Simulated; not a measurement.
# TiNH₆ClO₂: molecular dynamics (part 1 of 5)

TiNH₆ClO₂, computed with RKS PBE/def2-SVP.

It belongs to a series of runs on one base structure; here: dynamics from the highest image of the converged band. Figures and captions count atoms from 1; the log counts them from 0 in places.

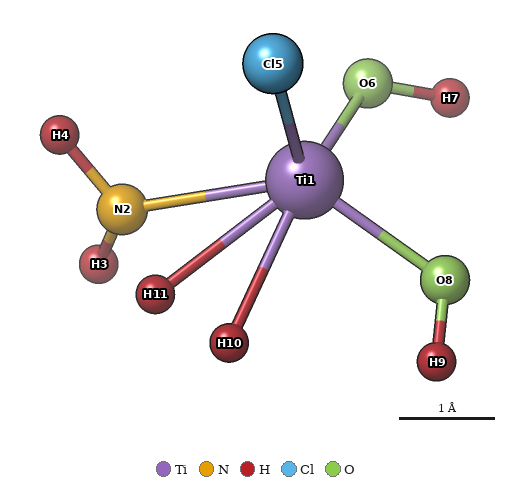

**Figure 1.** The starting structure (ball-and-stick view, seen at a tilt; atoms are numbered from 1 in the order of the input). Sticks mark near contacts.

### Input
```yaml
crystal:
  periodic: [false, false, false]
  atoms:
    - { symbol: Ti, position_ang: [-0.031095, -0.12985, 0.196503] }
    - { symbol: "N", position_ang: [0.266602, 0.015238, 2.226568] }
    - { symbol: H, position_ang: [-0.417986, -0.26673, 2.93686] }
    - { symbol: H, position_ang: [0.82274, 0.814924, 2.558547] }
    - { symbol: Cl, position_ang: [1.920197, 0.55442, -0.609705] }
    - { symbol: O, position_ang: [-1.278419, 1.129969, -0.061179] }
    - { symbol: H, position_ang: [-2.09116, 0.998748, -0.584705] }
    - { symbol: O, position_ang: [-0.853147, -1.348845, -0.872032] }
    - { symbol: H, position_ang: [-0.592352, -2.282797, -0.776626] }
    - { symbol: H, position_ang: [0.607167, -1.852289, 1.010321] }
    - { symbol: H, position_ang: [0.704454, -1.141089, 1.748847] }
basis:
  gaussian: { orbitals: def2-SVP }
hamiltonian:
  xc: pbe
md:
  timestep: 0.5
  n_steps: 200
  ensemble: nve
  temperature: 300.0
  initial_velocities: maxwell_boltzmann
  seed: 6827
```

Launched with:
```bash
dft run input.yaml --threads 4 --pin off --max-ram 5120MiB --backend cpu --events-out ev --progress --plain --runs-dir out
```

### What the program printed
```
Engine: dft, aarch64-unknown-linux-gnu
Functional definition: PBE
  parameter kappa = 0.804
  parameter beta = 0.06672455060314922
  exchange = pbe_x(kappa = kappa, mu = beta*pi^2/3)
  correlation = pbe_c(beta = beta)
1381 factors; their error is unknown
mean field evaluation 1: about -41276.5962 eV, gradient 1.0e2 eV
mean field evaluation 2: about -40793.6166 eV, gradient 4.4e2 eV
mean field evaluation 4: about -41254.0941 eV, gradient 1.6e2 eV
mean field evaluation 8: about -41295.4456 eV, gradient 2.3e-1 eV
mean field -41295.44579292 eV, -1517.5796418314 hartree, gradient 1.7e-5 eV, S^2 0.000000; 0 other end points of the search recorded, 0 dependent functions left out
the calculation of the forces begins
reference -41295.44589330 eV, -1517.5796455202 hartree; 34, 34 occupied and 87, 87 virtual orbitals, 1381 factors
md step     0: t =     0.00 fs  T =   300.0 K  F+E_penalty+E_count = -41295.44579292 eV  E_kin = 0.349002 eV  conserved = -41295.09679092 eV  (49 SCF iters)
these checks for a lower state are left out or cut short: starts, cluster_reference, orbital_swaps, neighbouring_geometries, increment
1381 factors; their error is unknown
mean field evaluation 16: about -41295.4374 eV, gradient 5.6e-5 eV
mean field -41295.43738869 eV, -1517.5793329814 hartree, gradient 1.1e-5 eV, S^2 0.000000; 0 other end points of the search recorded, 0 dependent functions left out
the calculation of the forces begins
reference -41295.43748891 eV, -1517.5793366644 hartree; 34, 34 occupied and 87, 87 virtual orbitals, 1381 factors
md step     1: t =     0.50 fs  T =   293.0 K  F+E_penalty+E_count = -41295.43738869 eV  E_kin = 0.340850 eV  conserved = -41295.09653849 eV  (37 SCF iters)
[... from here on the SCF iterations and repeated set-up lines of each step are left out, up to the last step ...]
md step     2: t =     1.00 fs  T =   275.2 K  F+E_penalty+E_count = -41295.41616202 eV  E_kin = 0.320156 eV  conserved = -41295.09600645 eV  (36 SCF iters)
md step     3: t =     1.50 fs  T =   253.4 K  F+E_penalty+E_count = -41295.39019391 eV  E_kin = 0.294762 eV  conserved = -41295.09543155 eV  (36 SCF iters)
md step     4: t =     2.00 fs  T =   234.9 K  F+E_penalty+E_count = -41295.36832241 eV  E_kin = 0.273274 eV  conserved = -41295.09504868 eV  (36 SCF iters)
md step     5: t =     2.50 fs  T =   224.8 K  F+E_penalty+E_count = -41295.35650544 eV  E_kin = 0.261519 eV  conserved = -41295.09498608 eV  (37 SCF iters)
md step     6: t =     3.00 fs  T =   224.0 K  F+E_penalty+E_count = -41295.35580288 eV  E_kin = 0.260583 eV  conserved = -41295.09521958 eV  (37 SCF iters)
md step     7: t =     3.50 fs  T =   229.6 K  F+E_penalty+E_count = -41295.36267529 eV  E_kin = 0.267060 eV  conserved = -41295.09561503 eV  (36 SCF iters)
md step     8: t =     4.00 fs  T =   236.4 K  F+E_penalty+E_count = -41295.37101116 eV  E_kin = 0.275001 eV  conserved = -41295.09601048 eV  (37 SCF iters)
md step     9: t =     4.50 fs  T =   239.3 K  F+E_penalty+E_count = -41295.37468152 eV  E_kin = 0.278412 eV  conserved = -41295.09626932 eV  (36 SCF iters)
md step    10: t =     5.00 fs  T =   235.1 K  F+E_penalty+E_count = -41295.36975552 eV  E_kin = 0.273459 eV  conserved = -41295.09629638 eV  (35 SCF iters)
md step    11: t =     5.50 fs  T =   223.5 K  F+E_penalty+E_count = -41295.35602543 eV  E_kin = 0.259971 eV  conserved = -41295.09605447 eV  (35 SCF iters)
md step    12: t =     6.00 fs  T =   207.9 K  F+E_penalty+E_count = -41295.33751787 eV  E_kin = 0.241914 eV  conserved = -41295.09560398 eV  (35 SCF iters)
md step    13: t =     6.50 fs  T =   194.5 K  F+E_penalty+E_count = -41295.32142216 eV  E_kin = 0.226292 eV  conserved = -41295.09513025 eV  (35 SCF iters)
md step    14: t =     7.00 fs  T =   189.3 K  F+E_penalty+E_count = -41295.31514564 eV  E_kin = 0.220255 eV  conserved = -41295.09489066 eV  (34 SCF iters)
md step    15: t =     7.50 fs  T =   195.4 K  F+E_penalty+E_count = -41295.32240762 eV  E_kin = 0.227342 eV  conserved = -41295.09506587 eV  (34 SCF iters)
md step    16: t =     8.00 fs  T =   210.6 K  F+E_penalty+E_count = -41295.34060079 eV  E_kin = 0.244986 eV  conserved = -41295.09561482 eV  (34 SCF iters)
md step    17: t =     8.50 fs  T =   228.0 K  F+E_penalty+E_count = -41295.36149462 eV  E_kin = 0.265220 eV  conserved = -41295.09627455 eV  (33 SCF iters)
md step    18: t =     9.00 fs  T =   239.4 K  F+E_penalty+E_count = -41295.37524587 eV  E_kin = 0.278525 eV  conserved = -41295.09672071 eV  (33 SCF iters)
md step    19: t =     9.50 fs  T =   239.5 K  F+E_penalty+E_count = -41295.37533189 eV  E_kin = 0.278573 eV  conserved = -41295.09675933 eV  (34 SCF iters)
md step    20: t =    10.00 fs  T =   227.9 K  F+E_penalty+E_count = -41295.36153276 eV  E_kin = 0.265121 eV  conserved = -41295.09641226 eV  (34 SCF iters)
md step    21: t =    10.50 fs  T =   209.5 K  F+E_penalty+E_count = -41295.33963132 eV  E_kin = 0.243768 eV  conserved = -41295.09586295 eV  (34 SCF iters)
md step    22: t =    11.00 fs  T =   191.9 K  F+E_penalty+E_count = -41295.31857120 eV  E_kin = 0.223235 eV  conserved = -41295.09533596 eV  (34 SCF iters)
md step    23: t =    11.50 fs  T =   182.1 K  F+E_penalty+E_count = -41295.30689820 eV  E_kin = 0.211896 eV  conserved = -41295.09500245 eV  (35 SCF iters)
md step    24: t =    12.00 fs  T =   184.8 K  F+E_penalty+E_count = -41295.30997316 eV  E_kin = 0.215013 eV  conserved = -41295.09496040 eV  (36 SCF iters)
md step    25: t =    12.50 fs  T =   200.4 K  F+E_penalty+E_count = -41295.32840861 eV  E_kin = 0.233171 eV  conserved = -41295.09523776 eV  (35 SCF iters)
md step    26: t =    13.00 fs  T =   225.2 K  F+E_penalty+E_count = -41295.35776622 eV  E_kin = 0.262003 eV  conserved = -41295.09576313 eV  (35 SCF iters)
md step    27: t =    13.50 fs  T =   252.3 K  F+E_penalty+E_count = -41295.38984865 eV  E_kin = 0.293501 eV  conserved = -41295.09634768 eV  (23 SCF iters)
md step    28: t =    14.00 fs  T =   274.2 K  F+E_penalty+E_count = -41295.41568443 eV  E_kin = 0.318932 eV  conserved = -41295.09675230 eV  (34 SCF iters)
md step    29: t =    14.50 fs  T =   285.7 K  F+E_penalty+E_count = -41295.42916060 eV  E_kin = 0.332349 eV  conserved = -41295.09681186 eV  (34 SCF iters)
md step    30: t =    15.00 fs  T =   286.2 K  F+E_penalty+E_count = -41295.42949553 eV  E_kin = 0.332975 eV  conserved = -41295.09652082 eV  (36 SCF iters)
md step    31: t =    15.50 fs  T =   279.6 K  F+E_penalty+E_count = -41295.42130744 eV  E_kin = 0.325284 eV  conserved = -41295.09602308 eV  (35 SCF iters)
md step    32: t =    16.00 fs  T =   272.4 K  F+E_penalty+E_count = -41295.41239265 eV  E_kin = 0.316857 eV  conserved = -41295.09553533 eV  (35 SCF iters)
md step    33: t =    16.50 fs  T =   270.9 K  F+E_penalty+E_count = -41295.41039175 eV  E_kin = 0.315147 eV  conserved = -41295.09524480 eV  (36 SCF iters)
md step    34: t =    17.00 fs  T =   279.1 K  F+E_penalty+E_count = -41295.41991076 eV  E_kin = 0.324685 eV  conserved = -41295.09522557 eV  (35 SCF iters)
md step    35: t =    17.50 fs  T =   297.4 K  F+E_penalty+E_count = -41295.44139526 eV  E_kin = 0.345987 eV  conserved = -41295.09540796 eV  (35 SCF iters)
md step    36: t =    18.00 fs  T =   323.7 K  F+E_penalty+E_count = -41295.47216642 eV  E_kin = 0.376525 eV  conserved = -41295.09564163 eV  (35 SCF iters)
md step    37: t =    18.50 fs  T =   354.9 K  F+E_penalty+E_count = -41295.50863839 eV  E_kin = 0.412813 eV  conserved = -41295.09582557 eV  (34 SCF iters)
md step    38: t =    19.00 fs  T =   388.4 K  F+E_penalty+E_count = -41295.54783451 eV  E_kin = 0.451846 eV  conserved = -41295.09598816 eV  (33 SCF iters)
md step    39: t =    19.50 fs  T =   421.9 K  F+E_penalty+E_count = -41295.58706191 eV  E_kin = 0.490832 eV  conserved = -41295.09623037 eV  (34 SCF iters)
md step    40: t =    20.00 fs  T =   452.2 K  F+E_penalty+E_count = -41295.62259209 eV  E_kin = 0.526021 eV  conserved = -41295.09657153 eV  (33 SCF iters)
md step    41: t =    20.50 fs  T =   475.1 K  F+E_penalty+E_count = -41295.64953131 eV  E_kin = 0.552677 eV  conserved = -41295.09685381 eV  (23 SCF iters)
md step    42: t =    21.00 fs  T =   487.7 K  F+E_penalty+E_count = -41295.66419879 eV  E_kin = 0.567380 eV  conserved = -41295.09681926 eV  (33 SCF iters)
md step    43: t =    21.50 fs  T =   491.2 K  F+E_penalty+E_count = -41295.66781713 eV  E_kin = 0.571482 eV  conserved = -41295.09633522 eV  (34 SCF iters)
md step    44: t =    22.00 fs  T =   492.2 K  F+E_penalty+E_count = -41295.66822363 eV  E_kin = 0.572629 eV  conserved = -41295.09559448 eV  (33 SCF iters)
md step    45: t =    22.50 fs  T =   500.1 K  F+E_penalty+E_count = -41295.67679957 eV  E_kin = 0.581735 eV  conserved = -41295.09506420 eV  (34 SCF iters)
md step    46: t =    23.00 fs  T =   521.3 K  F+E_penalty+E_count = -41295.70156209 eV  E_kin = 0.606436 eV  conserved = -41295.09512629 eV  (33 SCF iters)
md step    47: t =    23.50 fs  T =   555.2 K  F+E_penalty+E_count = -41295.74159836 eV  E_kin = 0.645854 eV  conserved = -41295.09574393 eV  (33 SCF iters)
md step    48: t =    24.00 fs  T =   594.0 K  F+E_penalty+E_count = -41295.78750756 eV  E_kin = 0.690974 eV  conserved = -41295.09653326 eV  (34 SCF iters)
md step    49: t =    24.50 fs  T =   627.4 K  F+E_penalty+E_count = -41295.82696902 eV  E_kin = 0.729866 eV  conserved = -41295.09710327 eV  (33 SCF iters)
md step    50: t =    25.00 fs  T =   647.7 K  F+E_penalty+E_count = -41295.85071689 eV  E_kin = 0.753456 eV  conserved = -41295.09726124 eV  (33 SCF iters)
md step    51: t =    25.50 fs  T =   652.2 K  F+E_penalty+E_count = -41295.85575049 eV  E_kin = 0.758751 eV  conserved = -41295.09699980 eV  (33 SCF iters)
md step    52: t =    26.00 fs  T =   644.0 K  F+E_penalty+E_count = -41295.84566091 eV  E_kin = 0.749228 eV  conserved = -41295.09643340 eV  (34 SCF iters)
md step    53: t =    26.50 fs  T =   630.2 K  F+E_penalty+E_count = -41295.82892054 eV  E_kin = 0.733158 eV  conserved = -41295.09576273 eV  (33 SCF iters)
md step    54: t =    27.00 fs  T =   619.4 K  F+E_penalty+E_count = -41295.81577354 eV  E_kin = 0.720553 eV  conserved = -41295.09522025 eV  (34 SCF iters)
md step    55: t =    27.50 fs  T =   618.6 K  F+E_penalty+E_count = -41295.81461766 eV  E_kin = 0.719630 eV  conserved = -41295.09498719 eV  (23 SCF iters)
md step    56: t =    28.00 fs  T =   630.9 K  F+E_penalty+E_count = -41295.82912401 eV  E_kin = 0.733986 eV  conserved = -41295.09513776 eV  (33 SCF iters)
md step    57: t =    28.50 fs  T =   654.5 K  F+E_penalty+E_count = -41295.85700927 eV  E_kin = 0.761382 eV  conserved = -41295.09562690 eV  (34 SCF iters)
md step    58: t =    29.00 fs  T =   682.9 K  F+E_penalty+E_count = -41295.89071898 eV  E_kin = 0.794416 eV  conserved = -41295.09630301 eV  (34 SCF iters)
md step    59: t =    29.50 fs  T =   707.4 K  F+E_penalty+E_count = -41295.91984921 eV  E_kin = 0.822916 eV  conserved = -41295.09693329 eV  (34 SCF iters)
md step    60: t =    30.00 fs  T =   720.0 K  F+E_penalty+E_count = -41295.93485320 eV  E_kin = 0.837600 eV  conserved = -41295.09725285 eV  (34 SCF iters)
md step    61: t =    30.50 fs  T =   717.0 K  F+E_penalty+E_count = -41295.93117214 eV  E_kin = 0.834119 eV  conserved = -41295.09705285 eV  (34 SCF iters)
md step    62: t =    31.00 fs  T =   701.4 K  F+E_penalty+E_count = -41295.91232855 eV  E_kin = 0.816011 eV  conserved = -41295.09631729 eV  (33 SCF iters)
md step    63: t =    31.50 fs  T =   683.0 K  F+E_penalty+E_count = -41295.88989579 eV  E_kin = 0.794548 eV  conserved = -41295.09534782 eV  (33 SCF iters)
md step    64: t =    32.00 fs  T =   673.9 K  F+E_penalty+E_count = -41295.87870163 eV  E_kin = 0.784007 eV  conserved = -41295.09469466 eV  (33 SCF iters)
md step    65: t =    32.50 fs  T =   682.3 K  F+E_penalty+E_count = -41295.88858302 eV  E_kin = 0.793784 eV  conserved = -41295.09479879 eV  (33 SCF iters)
md step    66: t =    33.00 fs  T =   706.8 K  F+E_penalty+E_count = -41295.91792411 eV  E_kin = 0.822290 eV  conserved = -41295.09563389 eV  (33 SCF iters)
md step    67: t =    33.50 fs  T =   736.9 K  F+E_penalty+E_count = -41295.95403950 eV  E_kin = 0.857306 eV  conserved = -41295.09673384 eV  (33 SCF iters)
md step    68: t =    34.00 fs  T =   758.6 K  F+E_penalty+E_count = -41295.98006464 eV  E_kin = 0.882517 eV  conserved = -41295.09754758 eV  (33 SCF iters)
md step    69: t =    34.50 fs  T =   761.3 K  F+E_penalty+E_count = -41295.98335386 eV  E_kin = 0.885618 eV  conserved = -41295.09773572 eV  (23 SCF iters)
md step    70: t =    35.00 fs  T =   742.4 K  F+E_penalty+E_count = -41295.96086674 eV  E_kin = 0.863612 eV  conserved = -41295.09725511 eV  (34 SCF iters)
md step    71: t =    35.50 fs  T =   708.0 K  F+E_penalty+E_count = -41295.91997834 eV  E_kin = 0.823655 eV  conserved = -41295.09632334 eV  (33 SCF iters)
md step    72: t =    36.00 fs  T =   670.3 K  F+E_penalty+E_count = -41295.87512698 eV  E_kin = 0.779797 eV  conserved = -41295.09532952 eV  (33 SCF iters)
md step    73: t =    36.50 fs  T =   642.2 K  F+E_penalty+E_count = -41295.84175240 eV  E_kin = 0.747072 eV  conserved = -41295.09468075 eV  (33 SCF iters)
md step    74: t =    37.00 fs  T =   632.1 K  F+E_penalty+E_count = -41295.82999799 eV  E_kin = 0.735386 eV  conserved = -41295.09461181 eV  (34 SCF iters)
md step    75: t =    37.50 fs  T =   641.2 K  F+E_penalty+E_count = -41295.84101252 eV  E_kin = 0.745919 eV  conserved = -41295.09509388 eV  (33 SCF iters)
md step    76: t =    38.00 fs  T =   663.1 K  F+E_penalty+E_count = -41295.86727789 eV  E_kin = 0.771382 eV  conserved = -41295.09589588 eV  (33 SCF iters)
md step    77: t =    38.50 fs  T =   687.2 K  F+E_penalty+E_count = -41295.89614090 eV  E_kin = 0.799420 eV  conserved = -41295.09672042 eV  (33 SCF iters)
md step    78: t =    39.00 fs  T =   702.5 K  F+E_penalty+E_count = -41295.91453994 eV  E_kin = 0.817239 eV  conserved = -41295.09730105 eV  (33 SCF iters)
md step    79: t =    39.50 fs  T =   701.4 K  F+E_penalty+E_count = -41295.91337796 eV  E_kin = 0.815949 eV  conserved = -41295.09742878 eV  (34 SCF iters)
md step    80: t =    40.00 fs  T =   682.5 K  F+E_penalty+E_count = -41295.89092107 eV  E_kin = 0.793941 eV  conserved = -41295.09697965 eV  (33 SCF iters)
md step    81: t =    40.50 fs  T =   652.1 K  F+E_penalty+E_count = -41295.85459868 eV  E_kin = 0.758581 eV  conserved = -41295.09601728 eV  (33 SCF iters)
md step    82: t =    41.00 fs  T =   623.0 K  F+E_penalty+E_count = -41295.81966891 eV  E_kin = 0.724760 eV  conserved = -41295.09490902 eV  (34 SCF iters)
md step    83: t =    41.50 fs  T =   609.5 K  F+E_penalty+E_count = -41295.80330047 eV  E_kin = 0.709055 eV  conserved = -41295.09424522 eV  (23 SCF iters)
md step    84: t =    42.00 fs  T =   619.9 K  F+E_penalty+E_count = -41295.81561596 eV  E_kin = 0.721157 eV  conserved = -41295.09445886 eV  (33 SCF iters)
md step    85: t =    42.50 fs  T =   651.4 K  F+E_penalty+E_count = -41295.85328273 eV  E_kin = 0.757818 eV  conserved = -41295.09546430 eV  (33 SCF iters)
md step    86: t =    43.00 fs  T =   691.2 K  F+E_penalty+E_count = -41295.90080250 eV  E_kin = 0.804089 eV  conserved = -41295.09671371 eV  (33 SCF iters)
md step    87: t =    43.50 fs  T =   723.0 K  F+E_penalty+E_count = -41295.93870076 eV  E_kin = 0.841099 eV  conserved = -41295.09760177 eV  (33 SCF iters)
md step    88: t =    44.00 fs  T =   735.0 K  F+E_penalty+E_count = -41295.95283894 eV  E_kin = 0.855052 eV  conserved = -41295.09778704 eV  (33 SCF iters)
md step    89: t =    44.50 fs  T =   724.3 K  F+E_penalty+E_count = -41295.93992002 eV  E_kin = 0.842663 eV  conserved = -41295.09725664 eV  (33 SCF iters)
md step    90: t =    45.00 fs  T =   697.7 K  F+E_penalty+E_count = -41295.90787609 eV  E_kin = 0.811616 eV  conserved = -41295.09625977 eV  (33 SCF iters)
md step    91: t =    45.50 fs  T =   667.7 K  F+E_penalty+E_count = -41295.87199720 eV  E_kin = 0.776780 eV  conserved = -41295.09521693 eV  (33 SCF iters)
md step    92: t =    46.00 fs  T =   647.9 K  F+E_penalty+E_count = -41295.84834271 eV  E_kin = 0.753769 eV  conserved = -41295.09457404 eV  (34 SCF iters)
md step    93: t =    46.50 fs  T =   646.6 K  F+E_penalty+E_count = -41295.84685083 eV  E_kin = 0.752256 eV  conserved = -41295.09459472 eV  (34 SCF iters)
md step    94: t =    47.00 fs  T =   663.6 K  F+E_penalty+E_count = -41295.86727708 eV  E_kin = 0.772050 eV  conserved = -41295.09522698 eV  (34 SCF iters)
md step    95: t =    47.50 fs  T =   690.9 K  F+E_penalty+E_count = -41295.89991691 eV  E_kin = 0.803753 eV  conserved = -41295.09616413 eV  (34 SCF iters)
md step    96: t =    48.00 fs  T =   716.2 K  F+E_penalty+E_count = -41295.93026621 eV  E_kin = 0.833234 eV  conserved = -41295.09703225 eV  (33 SCF iters)
md step    97: t =    48.50 fs  T =   728.4 K  F+E_penalty+E_count = -41295.94488219 eV  E_kin = 0.847346 eV  conserved = -41295.09753574 eV  (23 SCF iters)
md step    98: t =    49.00 fs  T =   720.9 K  F+E_penalty+E_count = -41295.93616557 eV  E_kin = 0.838667 eV  conserved = -41295.09749857 eV  (34 SCF iters)
md step    99: t =    49.50 fs  T =   694.9 K  F+E_penalty+E_count = -41295.90522821 eV  E_kin = 0.808356 eV  conserved = -41295.09687215 eV  (34 SCF iters)
md step   100: t =    50.00 fs  T =   659.0 K  F+E_penalty+E_count = -41295.86249150 eV  E_kin = 0.766686 eV  conserved = -41295.09580585 eV  (33 SCF iters)
md step   101: t =    50.50 fs  T =   627.8 K  F+E_penalty+E_count = -41295.82500673 eV  E_kin = 0.730288 eV  conserved = -41295.09471898 eV  (33 SCF iters)
md step   102: t =    51.00 fs  T =   615.1 K  F+E_penalty+E_count = -41295.80973506 eV  E_kin = 0.715550 eV  conserved = -41295.09418550 eV  (34 SCF iters)
md step   103: t =    51.50 fs  T =   627.7 K  F+E_penalty+E_count = -41295.82483643 eV  E_kin = 0.730271 eV  conserved = -41295.09456579 eV  (33 SCF iters)
md step   104: t =    52.00 fs  T =   660.8 K  F+E_penalty+E_count = -41295.86438525 eV  E_kin = 0.768691 eV  conserved = -41295.09569404 eV  (33 SCF iters)
md step   105: t =    52.50 fs  T =   699.6 K  F+E_penalty+E_count = -41295.91090831 eV  E_kin = 0.813928 eV  conserved = -41295.09697999 eV  (34 SCF iters)
md step   106: t =    53.00 fs  T =   727.6 K  F+E_penalty+E_count = -41295.94427752 eV  E_kin = 0.846462 eV  conserved = -41295.09781537 eV  (34 SCF iters)
md step   107: t =    53.50 fs  T =   733.4 K  F+E_penalty+E_count = -41295.95110477 eV  E_kin = 0.853227 eV  conserved = -41295.09787729 eV  (33 SCF iters)
md step   108: t =    54.00 fs  T =   715.8 K  F+E_penalty+E_count = -41295.92994992 eV  E_kin = 0.832764 eV  conserved = -41295.09718606 eV  (33 SCF iters)
md step   109: t =    54.50 fs  T =   683.4 K  F+E_penalty+E_count = -41295.89113544 eV  E_kin = 0.795084 eV  conserved = -41295.09605188 eV  (33 SCF iters)
md step   110: t =    55.00 fs  T =   650.7 K  F+E_penalty+E_count = -41295.85192709 eV  E_kin = 0.756955 eV  conserved = -41295.09497239 eV  (34 SCF iters)
md step   111: t =    55.50 fs  T =   631.3 K  F+E_penalty+E_count = -41295.82880489 eV  E_kin = 0.734366 eV  conserved = -41295.09443872 eV  (23 SCF iters)
```

The PBE/def2-SVP dynamics run behind this (11 atoms in its input) took 4.7 min (wall time) on 4 threads of Arm Neoverse V2, with a peak memory of 0.19 GiB. The host was shared, and the program was a development build.
